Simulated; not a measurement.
C2H5KSi

Input

```
basis:
  gaussian:
    orbitals: def2-TZVPD
crystal:
  periodic: [false, false, false]
  atoms:
    - symbol: C
      position_ang: [-1.543786, 0.268424, -2.238024]
    - symbol: C
      position_ang: [1.084377, -0.205664, -0.997802]
    - symbol: K
      position_ang: [2.612285, 2.308063, -0.921614]
    - symbol: Si
      position_ang: [-0.125606, 1.076648, -1.223293]
    - symbol: H
      position_ang: [-2.486878, 0.297978, -1.663978]
    - symbol: H
      position_ang: [-1.329526, -0.783940, -2.491691]
    - symbol: H
      position_ang: [-1.735596, 0.824340, -3.172160]
    - symbol: H
      position_ang: [1.963735, -0.139166, -0.327420]
    - symbol: H
      position_ang: [0.947214, -1.247897, -1.333052]
hamiltonian:
  xc: {name: PBE0}
output:
  forces: true
  orbitals: {seedname: orbitals}
```

Run with:

```sh
dft run input.yaml --threads 2 --pin off --max-ram 4350MiB --events-out events.jsonl --progress --plain --runs-dir runs
```

Geometry: r2SCAN-D4/def2-SVP.

The calculation used isolated molecule in a Gaussian basis; Kohn-Sham density functional theory, functional PBE0.

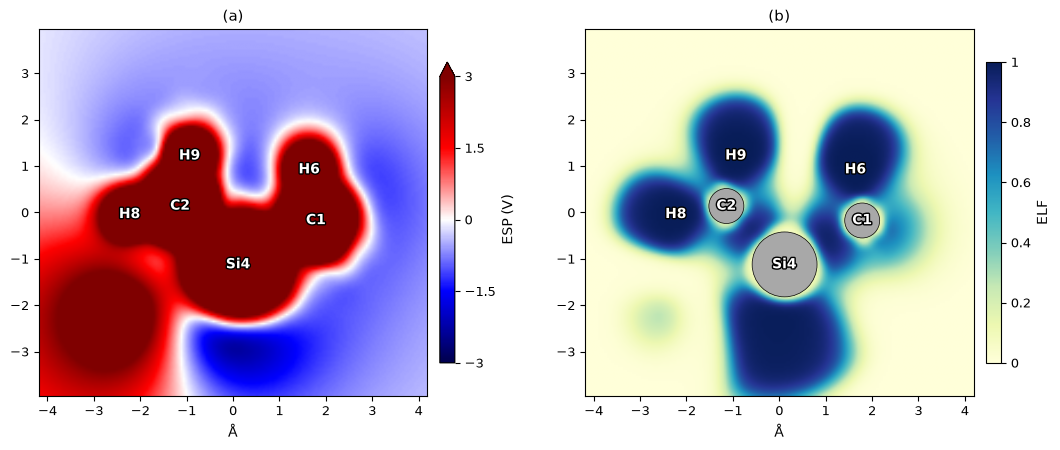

Figure 1. (a) molecular electrostatic potential; (b) ELF on the plane of atoms C1, Si4 and C2. Grey discs cover the atomic cores in the ELF map.

**What does the map show?**

Atoms in the plane: C, Si and H. C–Si (1.78 Å): the ELF peaks at about 0.95 between the atoms: localised, covalent bonding. C–H (1.10 Å): the ELF climbs to about 1 towards the hydrogen, as it does in any bond to H (a covalent bond by its length). C–Si (1.92 Å): the ELF peaks at about 0.95 between the atoms: a shared electron pair. In this plane, outside the dense part of the molecule, the potential is most negative (−2.3 V) near C1.

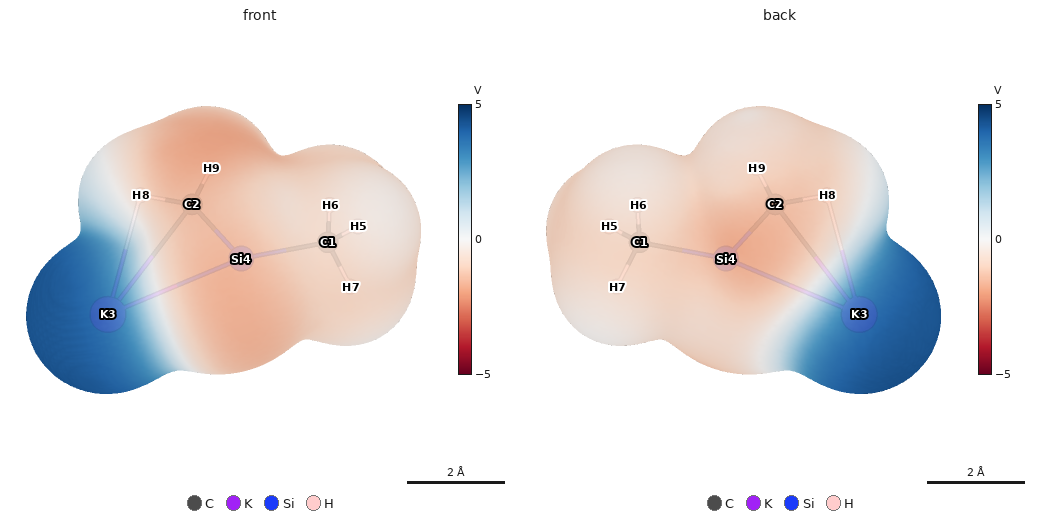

Figure 2. The electrostatic potential painted on the density surface at 0.002 e/bohr³, seen from the front and from behind; the colour scale runs from red (negative) to blue (positive).

**Where is the surface potential most negative and most positive?**

The most negative region (about −2.0 V) lies over C2, the most positive (about +4.3 V) over K3.

**What dipole moment does the calculation give?**

Its dipole moment is 8.85 D.

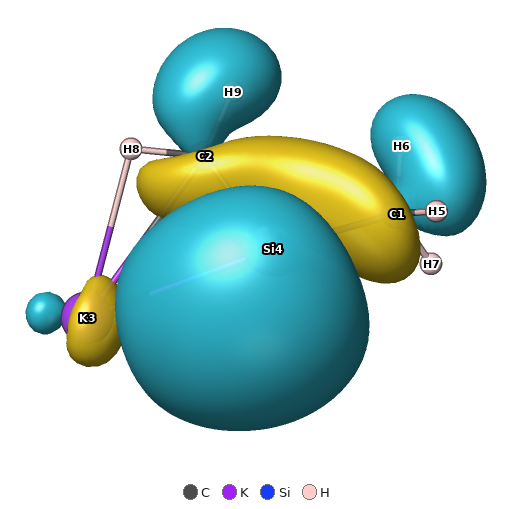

Figure 3. The HOMO at ±0.06 Å⁻³ᐟ² (yellow and cyan are the two phases), seen at a tilt.

**Where does this orbital lie, and at what energy?**

By Hirshfeld shares it lies mainly on Si4 (about 65 %), C2 (about 10 %) and C1 (about 10 %). Its energy is −4.67 eV.

Cost: the run behind this (9 atoms in its input) took 6.9 s of wall time on 2 threads of Arm Neoverse V1. The host was shared, and the program was a development build.
